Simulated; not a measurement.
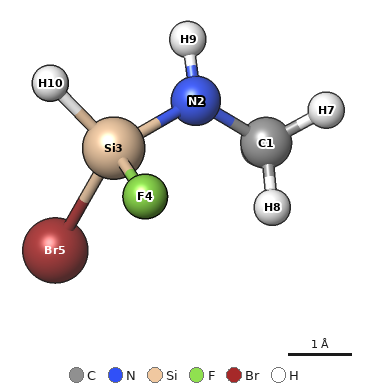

CH₅BrFNSi, before the relaxation. The picture is a ball-and-stick view, seen at a tilt.

The start comes from PBE-D4/def2-SVP.

Computed with RKS PBE0-D4/def2-TZVP.

The input:
```yaml
crystal:
  periodic: [false, false, false]
  atoms:
    - {symbol: C, position_ang: [-1.192531, 0.138592, -0.761560]}
    - {symbol: N, position_ang: [-0.132497, -0.655362, -0.158419]}
    - {symbol: Si, position_ang: [1.116267, -0.073500, 0.856067]}
    - {symbol: F, position_ang: [0.509880, 0.476564, 2.271606]}
    - {symbol: Br, position_ang: [2.163621, 1.716798, 0.004120]}
    - {symbol: H, position_ang: [-0.991817, 0.401132, -1.825285]}
    - {symbol: H, position_ang: [-2.170181, -0.387496, -0.714894]}
    - {symbol: H, position_ang: [-1.311137, 1.090392, -0.206682]}
    - {symbol: H, position_ang: [0.006396, -1.579971, -0.572852]}
    - {symbol: H, position_ang: [2.085000, -1.178349, 1.110798]}
basis:
  gaussian: {orbitals: def2-TZVP}
hamiltonian: {xc: pbe0, dispersion: d4}
relax: {f_tol: 0.005, max_steps: 150}
```

Launched with:
```bash
dft run in.yaml --threads 4 --pin off --events-out ev --progress --plain --max-ram 10444MiB
```

**What does the optimiser find from here?**

H8 moves most after the best rigid fit: 0.55 Å. By element the largest moves are H 0.55 Å, Br 0.37 Å, F 0.29 Å, N 0.12 Å, C 0.07 Å, Si 0.03 Å. Some distances before and after: Si3–F4 1.635 → 1.594 Å, Si3–Br5 2.242 → 2.213 Å, N2–Si3 1.711 → 1.682 Å, C1–H6 1.114 → 1.093 Å. Bond angles that change, for instance: N2–Si3–F4 110.9° → 114.1°, N2–Si3–Br5 112.8° → 110.4°, F4–Si3–H10 110.0° → 107.9°. Among other motions, groups turn about C1–N2 by about 20°. The energy falls by 1.83 kcal/mol in 29 accepted moves (30 points after the start). Largest force component: 1.2 eV/Å at the start, 0.0043 eV/Å at the end. The line search rejected the trial step at point 25 of the run, counted from 0. The forces were under the threshold at step 8 (counted from 0), but the run went on from there.

Final geometry:

```xyz
10

C    -1.1503    0.1583   -0.8151
N    -0.0628   -0.6063   -0.2393
Si    1.0892   -0.0866    0.8704
F     0.5100    0.1876    2.3303
Br    1.9326    1.8639    0.2531
H    -1.1987    0.0193   -1.8983
H    -2.1202   -0.1105   -0.3848
H    -0.9870    1.2214   -0.6315
H    -0.0709   -1.5873   -0.4689
H     2.1411   -1.1109    0.9870
```

The end point in the same view:

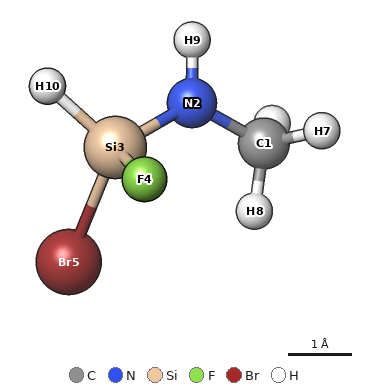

The PBE0-D4/def2-TZVP relaxation behind this (10 atoms in its input) took 2.3 min on 4 threads of Arm Neoverse V1. The host was shared with other jobs. The program was a development build.
